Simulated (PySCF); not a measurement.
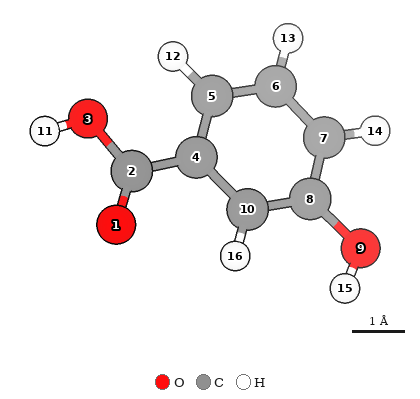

Figure 1. The structure as given in the input (ball-and-stick view, seen at a tilt; atoms are numbered from 1 in the order of the input). Bond lengths as drawn: C–C 1.37 to 1.44 Å, C–H 1.07 to 1.11 Å, C–O 1.24 to 1.37 Å and H–O 0.98 Å.

Run report: C₇H₆O₃, geometry relaxation

C₇H₆O₃ (3-hydroxybenzoic acid), SMILES O=C(O)c1cccc(O)c1, computed with PBE0-D3(BJ)/def2-SVP geometry optimisation, gas phase (PySCF 2.14.0).

## Input
```
{"job": {"xc": "PBE0", "basis": "def2-SVP", "d3": "d3bj", "grid": 1, "shake": 0.01, "kind": "geom"}, "charge": 0, "multiplicity": 1}
O      2.530930    -1.610200    -0.242610
C      2.109380    -0.451210    -0.323730
O      2.919140     0.568700    -0.622130
C      0.746000    -0.028400    -0.112450
C      0.308270     1.290740    -0.221600
C     -1.022320     1.624900    -0.004070
C     -1.934260     0.638520     0.305440
C     -1.528740    -0.685840     0.403380
O     -2.483500    -1.617670     0.730590
C     -0.216600    -1.024760     0.211050
H      3.830410     0.229870    -0.731950
H      1.040580     2.060060    -0.444480
H     -1.368410     2.657770    -0.087520
H     -2.998930     0.884530     0.475450
H     -2.078090    -2.507660     0.752170
H      0.127090    -2.031730     0.282220
```

The first line tells a small driver script what to run in PySCF; the rest is the geometry in Å.

Run on 1 CPU thread, shared host.

Command:
```bash
OMP_NUM_THREADS=1 python <driver script> task.json out
```

## The program's output
```
step   0  E = -495.14948264  max force = 0.046209
step   1  E = -495.15396302  max force = 0.010172
step   2  E = -495.15444280  max force = 0.012443
step   3  E = -495.15495200  max force = 0.002151
step   4  E = -495.15491754  max force = 0.006783
step   5  E = -495.15516484  max force = 0.002111
step   6  E = -495.15516079  max force = 0.002401
step   7  E = -495.15523194  max force = 0.000994
step   8  E = -495.15522173  max force = 0.001383
step   9  E = -495.15525050  max force = 0.000153
step  10  E = -495.15524968  max force = 0.000200
optimisation converged
```

## Trajectory as extended XYZ (Å, eV, eV/Å), 11 frames, from step=0 to step=10
```
16
Properties=species:S:1:pos:R:3:forces:R:3 step=0 energy=-13473.70371
O     2.5309   -1.6102   -0.2426   -0.9170   1.9842  -0.1208
C     2.1094   -0.4512   -0.3237    2.1813  -2.1016  -0.0589
O     2.9191    0.5687   -0.6221    0.5703   0.1146  -0.1055
C     0.7460   -0.0284   -0.1124   -2.3762  -0.4719   0.4151
C     0.3083    1.2907   -0.2216    0.6793   0.2998   0.0113
C    -1.0223    1.6249   -0.0041   -0.0039   0.0971  -0.1040
C    -1.9343    0.6385    0.3054   -1.1056   0.4035   0.1112
C    -1.5287   -0.6858    0.4034   -1.3065  -1.1205   0.5868
O    -2.4835   -1.6177    0.7306    0.7661  -0.0223  -0.2232
C    -0.2166   -1.0248    0.2110    1.3578   1.0931  -0.4939
H     3.8304    0.2299   -0.7319   -0.5797  -0.0384   0.0804
H     1.0406    2.0601   -0.4445    0.0993   0.1795  -0.1171
H    -1.3684    2.6578   -0.0875    0.1336   0.0130   0.0056
H    -2.9989    0.8845    0.4754    0.4458  -0.1658  -0.0570
H    -2.0781   -2.5077    0.7522   -0.2323   0.7337  -0.0300
H     0.1271   -2.0317    0.2822    0.2876  -0.9982   0.1001
16
Properties=species:S:1:pos:R:3:forces:R:3 step=1 energy=-13473.82563
O     2.3914   -1.6073   -0.6593    0.2145  -0.1727   0.2556
C     2.1056   -0.4634   -0.4128   -0.5231   0.0860  -0.4863
O     2.9868    0.5347   -0.5078   -0.0753   0.1824   0.2421
C     0.7174   -0.0148   -0.0945    0.3022  -0.0986   0.0549
C     0.3317    1.3248   -0.1451   -0.0695  -0.0297  -0.0070
C    -1.0093    1.6407    0.0702   -0.0278   0.0466  -0.0204
C    -1.9421    0.6506    0.3574   -0.0304   0.0018  -0.0030
C    -1.5442   -0.6900    0.4340    0.0245   0.0285   0.0690
O    -2.4771   -1.6130    0.7443    0.0385   0.0638  -0.0414
C    -0.2106   -1.0168    0.1956   -0.0381  -0.1296   0.0437
H     3.8256    0.1262   -0.7542    0.1929  -0.0619  -0.0850
H     1.0666    2.0953   -0.3725    0.0297   0.0390  -0.0129
H    -1.3420    2.6788    0.0015    0.0170   0.0199   0.0334
H    -2.9929    0.8928    0.5256   -0.0114   0.0085   0.0130
H    -2.0631   -2.4819    0.7556   -0.0128  -0.0570   0.0034
H     0.1377   -2.0553    0.2347   -0.0309   0.0731  -0.0589
16
Properties=species:S:1:pos:R:3:forces:R:3 step=2 energy=-13473.83868
O     2.4556   -1.6063   -0.5783   -0.0868  -0.0063  -0.1757
C     2.0995   -0.4599   -0.4576    0.0517  -0.1766   0.6399
O     2.9637    0.5601   -0.4973    0.0102   0.1379  -0.2266
C     0.7071   -0.0382   -0.1421    0.1018   0.0235  -0.2962
C     0.3219    1.3028   -0.1917    0.0129   0.1172   0.0336
C    -1.0054    1.6422    0.0682    0.0223  -0.1323   0.0219
C    -1.9315    0.6545    0.3844   -0.0130   0.0543   0.0009
C    -1.5402   -0.6904    0.4408   -0.0571   0.0053   0.0086
O    -2.4848   -1.5974    0.7594    0.0242  -0.0573  -0.0024
C    -0.2183   -1.0388    0.1659   -0.0431   0.0691  -0.0157
H     3.8319    0.1749   -0.6909   -0.0300  -0.0097   0.0082
H     1.0597    2.0680   -0.4344    0.0012  -0.0080  -0.0115
H    -1.3246    2.6862    0.0238    0.0133  -0.0110   0.0036
H    -2.9745    0.9022    0.5912   -0.0018  -0.0219   0.0090
H    -2.0957   -2.4788    0.7511   -0.0073   0.0053   0.0047
H     0.1174   -2.0797    0.1803    0.0015   0.0106  -0.0022
16
Properties=species:S:1:pos:R:3:forces:R:3 step=3 energy=-13473.85254
O     2.4455   -1.6212   -0.5310    0.0419   0.1106   0.0013
C     2.1048   -0.4686   -0.4226   -0.0820  -0.0446   0.1010
O     2.9615    0.5547   -0.5305    0.0847  -0.0621  -0.0948
C     0.7133   -0.0288   -0.1395   -0.0552  -0.0305  -0.0684
C     0.3260    1.3121   -0.1923   -0.0196  -0.0234   0.0843
C    -1.0046    1.6361    0.0716   -0.0217   0.1100  -0.0075
C    -1.9396    0.6561    0.3864    0.0757  -0.0594  -0.0043
C    -1.5457   -0.6879    0.4377    0.0023  -0.0175  -0.0229
O    -2.4787   -1.6101    0.7476   -0.0085   0.0151  -0.0008
C    -0.2203   -1.0234    0.1648    0.0061  -0.0256  -0.0116
H     3.8269    0.1645   -0.7292   -0.0316   0.0182   0.0188
H     1.0603    2.0822   -0.4308   -0.0233  -0.0069  -0.0035
H    -1.3232    2.6803    0.0331   -0.0012   0.0110  -0.0059
H    -2.9820    0.9052    0.5948    0.0149   0.0064   0.0003
H    -2.0795   -2.4869    0.7343    0.0070   0.0201   0.0012
H     0.1169   -2.0632    0.1783    0.0103  -0.0216   0.0129
16
Properties=species:S:1:pos:R:3:forces:R:3 step=4 energy=-13473.85160
O     2.4712   -1.6099   -0.4811   -0.1242  -0.1317   0.1713
C     2.1067   -0.4636   -0.3951    0.1711   0.0373  -0.3488
O     2.9570    0.5550   -0.5804   -0.0681   0.1603   0.0653
C     0.7101   -0.0313   -0.1320   -0.0104  -0.0019   0.0857
C     0.3192    1.3098   -0.1808    0.1340   0.1001   0.0113
C    -1.0085    1.6478    0.0767    0.0640  -0.2034   0.0004
C    -1.9322    0.6546    0.3822   -0.1517   0.0446   0.0303
C    -1.5446   -0.6910    0.4306    0.0416   0.0060  -0.0170
O    -2.4844   -1.6082    0.7336   -0.0231   0.0105   0.0011
C    -0.2190   -1.0315    0.1678   -0.0073   0.0281  -0.0245
H     3.8194    0.1569   -0.7733   -0.0409  -0.0137   0.0169
H     1.0563    2.0780   -0.4147    0.0206  -0.0034  -0.0087
H    -1.3265    2.6925    0.0415    0.0044  -0.0251  -0.0024
H    -2.9755    0.8993    0.5893   -0.0216  -0.0069   0.0053
H    -2.0878   -2.4860    0.7229    0.0027   0.0019   0.0028
H     0.1202   -2.0711    0.1854    0.0089  -0.0027   0.0111
16
Properties=species:S:1:pos:R:3:forces:R:3 step=5 energy=-13473.85833
O     2.4713   -1.6104   -0.4498    0.0479  -0.0021   0.0543
C     2.1072   -0.4619   -0.4010   -0.0309   0.0102  -0.1085
O     2.9426    0.5671   -0.5996    0.0080  -0.0380   0.0003
C     0.7104   -0.0344   -0.1356    0.0219   0.0320   0.0383
C     0.3265    1.3083   -0.1816   -0.0105  -0.0147   0.0271
C    -1.0023    1.6389    0.0788   -0.0015  -0.0215   0.0022
C    -1.9327    0.6517    0.3839   -0.0091   0.0395  -0.0031
C    -1.5439   -0.6934    0.4290   -0.0200   0.0087   0.0104
O    -2.4873   -1.6066    0.7315    0.0050  -0.0330   0.0001
C    -0.2183   -1.0346    0.1663   -0.0156   0.0378  -0.0328
H     3.8114    0.1772   -0.7772    0.0119   0.0026   0.0021
H     1.0634    2.0765   -0.4163    0.0009  -0.0086  -0.0034
H    -1.3193    2.6838    0.0455   -0.0057  -0.0038   0.0009
H    -2.9753    0.8990    0.5924   -0.0049  -0.0047  -0.0005
H    -2.0932   -2.4854    0.7212   -0.0026  -0.0139   0.0053
H     0.1212   -2.0743    0.1850    0.0053   0.0096   0.0074
16
Properties=species:S:1:pos:R:3:forces:R:3 step=6 energy=-13473.85822
O     2.4772   -1.6077   -0.4083   -0.0529  -0.0334  -0.0208
C     2.1071   -0.4598   -0.4064    0.1235   0.0449   0.0753
O     2.9490    0.5582   -0.6323   -0.0755   0.0387  -0.0425
C     0.7128   -0.0225   -0.1398   -0.0625  -0.0310   0.0003
C     0.3212    1.3177   -0.1808   -0.0095  -0.0516   0.0137
C    -1.0103    1.6348    0.0848   -0.0243   0.1188  -0.0017
C    -1.9431    0.6494    0.3890    0.0578  -0.0592  -0.0070
C    -1.5463   -0.6937    0.4295    0.0239  -0.0079   0.0031
O    -2.4767   -1.6223    0.7284   -0.0030   0.0340  -0.0008
C    -0.2174   -1.0205    0.1637    0.0167  -0.0759  -0.0249
H     3.8175    0.1587   -0.7894   -0.0015  -0.0026   0.0023
H     1.0521    2.0911   -0.4160   -0.0060   0.0115  -0.0027
H    -1.3312    2.6785    0.0553   -0.0050   0.0115   0.0004
H    -2.9863    0.8938    0.5990    0.0096   0.0103  -0.0047
H    -2.0715   -2.4962    0.7141    0.0079   0.0030   0.0020
H     0.1275   -2.0582    0.1820    0.0009  -0.0109   0.0080
16
Properties=species:S:1:pos:R:3:forces:R:3 step=7 energy=-13473.86016
O     2.4825   -1.6036   -0.4002    0.0248   0.0352  -0.0192
C     2.1088   -0.4567   -0.4034   -0.0127   0.0270   0.0409
O     2.9360    0.5698   -0.6446    0.0008  -0.0511  -0.0263
C     0.7120   -0.0277   -0.1366   -0.0469  -0.0057   0.0099
C     0.3204    1.3125   -0.1778    0.0214   0.0202  -0.0015
C    -1.0094    1.6374    0.0859    0.0118  -0.0243   0.0018
C    -1.9373    0.6469    0.3882   -0.0339  -0.0175   0.0102
C    -1.5434   -0.6973    0.4296    0.0333  -0.0037  -0.0018
O    -2.4776   -1.6221    0.7279   -0.0115   0.0237   0.0025
C    -0.2154   -1.0288    0.1656    0.0011  -0.0174  -0.0200
H     3.8085    0.1795   -0.8027    0.0086   0.0080  -0.0022
H     1.0535    2.0839   -0.4130    0.0007   0.0060  -0.0029
H    -1.3301    2.6814    0.0564   -0.0015  -0.0043   0.0008
H    -2.9808    0.8902    0.5972   -0.0032   0.0005   0.0000
H    -2.0756   -2.4975    0.7151    0.0066   0.0064   0.0018
H     0.1295   -2.0665    0.1853    0.0007  -0.0030   0.0059
16
Properties=species:S:1:pos:R:3:forces:R:3 step=8 energy=-13473.85988
O     2.5028   -1.5867   -0.3859   -0.0141  -0.0261   0.0250
C     2.1120   -0.4459   -0.4001    0.0185  -0.0276  -0.0581
O     2.9251    0.5834   -0.6734   -0.0065   0.0185   0.0120
C     0.7110   -0.0307   -0.1326    0.0702   0.0310   0.0063
C     0.3205    1.3099   -0.1733   -0.0474  -0.0348   0.0131
C    -1.0103    1.6299    0.0904   -0.0296   0.0445   0.0013
C    -1.9385    0.6390    0.3906    0.0711   0.0277  -0.0170
C    -1.5397   -0.7034    0.4306   -0.0624   0.0046   0.0176
O    -2.4802   -1.6215    0.7285    0.0261  -0.0567   0.0015
C    -0.2118   -1.0367    0.1681   -0.0094   0.0357  -0.0095
H     3.8009    0.1999   -0.8303   -0.0062  -0.0010  -0.0015
H     1.0526    2.0827   -0.4081   -0.0077  -0.0077   0.0017
H    -1.3327    2.6732    0.0621   -0.0043   0.0048   0.0005
H    -2.9827    0.8806    0.5985    0.0064  -0.0082   0.0001
H    -2.0824   -2.4987    0.7179   -0.0050  -0.0129   0.0057
H     0.1351   -2.0739    0.1896    0.0002   0.0082   0.0015
16
Properties=species:S:1:pos:R:3:forces:R:3 step=9 energy=-13473.86066
O     2.4996   -1.5856   -0.3774    0.0043  -0.0025  -0.0042
C     2.1113   -0.4440   -0.4038   -0.0006   0.0067  -0.0059
O     2.9242    0.5829   -0.6861   -0.0021  -0.0059   0.0023
C     0.7118   -0.0249   -0.1341    0.0031   0.0044   0.0051
C     0.3155    1.3141   -0.1724   -0.0056  -0.0079  -0.0034
C    -1.0157    1.6312    0.0933   -0.0033   0.0043   0.0006
C    -1.9395    0.6363    0.3936    0.0030   0.0024   0.0006
C    -1.5385   -0.7057    0.4326   -0.0036  -0.0002   0.0047
O    -2.4710   -1.6322    0.7306    0.0040  -0.0043   0.0018
C    -0.2095   -1.0319    0.1674    0.0017   0.0030  -0.0028
H     3.8000    0.1980   -0.8392    0.0010   0.0028  -0.0046
H     1.0447    2.0893   -0.4077   -0.0019   0.0005  -0.0002
H    -1.3414    2.6736    0.0664   -0.0025  -0.0005   0.0010
H    -2.9842    0.8744    0.6027   -0.0002  -0.0019   0.0019
H    -2.0665   -2.5063    0.7184    0.0017  -0.0027   0.0031
H     0.1408   -2.0679    0.1884    0.0010   0.0018   0.0002
16
Properties=species:S:1:pos:R:3:forces:R:3 step=10 energy=-13473.86064
O     2.5019   -1.5788   -0.3856    0.0025   0.0068  -0.0072
C     2.1114   -0.4379   -0.4109   -0.0079   0.0029   0.0060
O     2.9210    0.5906   -0.6957    0.0020  -0.0003   0.0004
C     0.7119   -0.0217   -0.1354   -0.0059  -0.0040  -0.0030
C     0.3102    1.3157   -0.1721    0.0067   0.0077  -0.0071
C    -1.0214    1.6288    0.0967    0.0036  -0.0103   0.0005
C    -1.9408    0.6304    0.3990   -0.0083  -0.0033   0.0039
C    -1.5350   -0.7102    0.4373    0.0054  -0.0009   0.0001
O    -2.4625   -1.6408    0.7382    0.0002   0.0033   0.0018
C    -0.2057   -1.0315    0.1677    0.0007  -0.0033   0.0061
H     3.7973    0.2079   -0.8518   -0.0007   0.0024  -0.0048
H     1.0361    2.0935   -0.4091   -0.0006   0.0020  -0.0011
H    -1.3509    2.6700    0.0706   -0.0004  -0.0014   0.0007
H    -2.9859    0.8648    0.6103   -0.0008  -0.0016   0.0032
H    -2.0542   -2.5132    0.7255    0.0025   0.0003   0.0020
H     0.1482   -2.0663    0.1879    0.0009  -0.0003  -0.0015
```

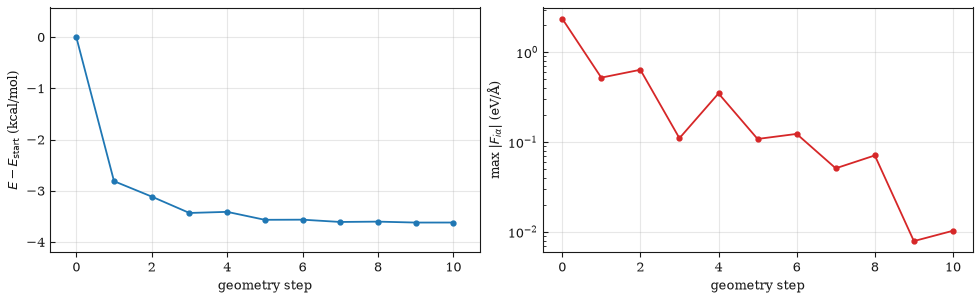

Figure 2. Progress of the relaxation, step by step (steps are counted from 0).

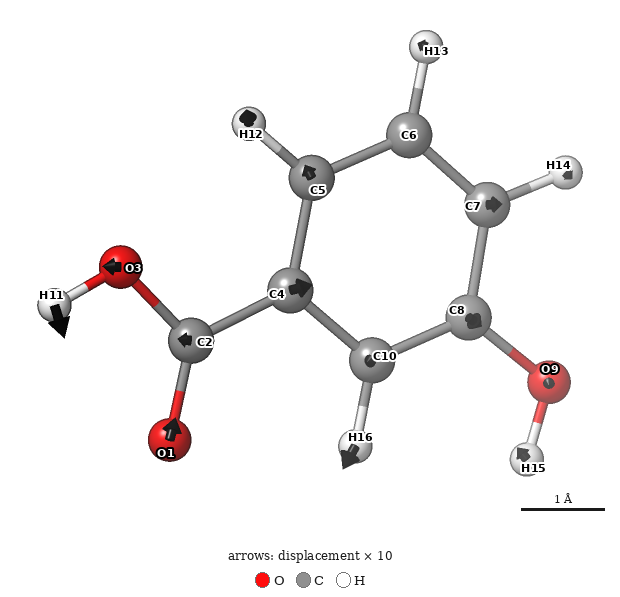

Figure 3. The starting structure with the displacements as black arrows, magnified 10 times (ball-and-stick view, seen at a tilt). The two geometries are laid on each other by the best rigid fit. The energy falls by 3.62 kcal/mol in 10 geometry steps. Largest force component: 2.4 eV/Å at the start, 0.01 eV/Å at the end. The largest move after the best rigid fit is that of H11, 0.043 Å. By element the largest moves are H 0.043 Å, O 0.029 Å, C 0.029 Å. Among the contacts that change: C2–C4 1.443 → 1.486 Å, O1–C2 1.236 → 1.206 Å, C10–H16 1.066 → 1.094 Å, C8–O9 1.374 → 1.348 Å. Among the angles that change: C2–O3–H11 109.0° → 106.1°, C5–C4–C10 117.9° → 120.6°, C4–C5–C6 121.1° → 119.0°. (Atoms are counted from 1 in the order of the input.)

## Results in brief

| quantity | value |
| --- | --- |
| outcome | converged |
| total energy | −495.155250 hartree |
| dipole moment | 0.56 D |
| point group | Cs |
| wall time | 6.3 min |
| peak memory | 0.77 GiB |

Hardware used: one thread of Intel Xeon at 2.5 GHz. The machine was shared with other jobs.
